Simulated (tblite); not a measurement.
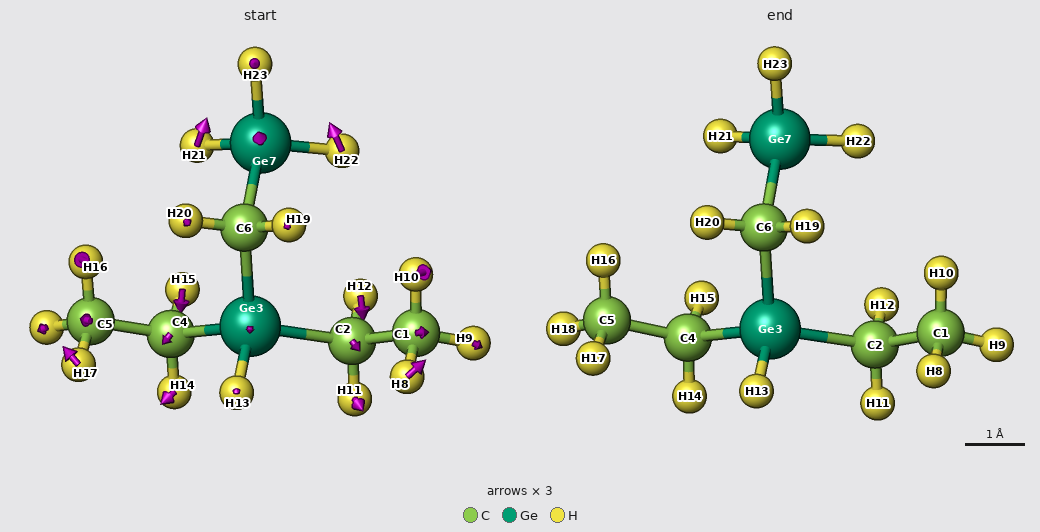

The structure of C5H16Ge2 before (left) and after (right) a relaxation, at one scale. The purple arrows give the displacements, 3 times their true length.

Style: ball-and-stick. Shown at a tilt.

The calculation used GFN2-xTB geometry optimisation, gas phase in tblite 0.8.0. 

Summarise the run.

Answer. The energy falls by 0.258 eV in 73 geometry steps. The largest moves after the best rigid fit, 0.19 Å, are those of H21 and H22. Largest moves by element: H 0.19 Å, Ge 0.11 Å, C 0.09 Å. Among the contacts that change: Ge7–H23 1.564 → 1.501 Å, Ge3–C6 1.933 → 1.988 Å, Ge7–H21 1.547 → 1.495 Å, Ge3–H13 1.566 → 1.528 Å. Bond angles that change, for instance: Ge3–C4–C5 109.9° → 113.2°, H21–Ge7–H22 110.4° → 107.2°, H11–C2–H12 109.6° → 106.9°. Cost: 1.1 s on 1 thread of Intel(R) Xeon(R) Processor @ 2.70GHz, on a shared host.
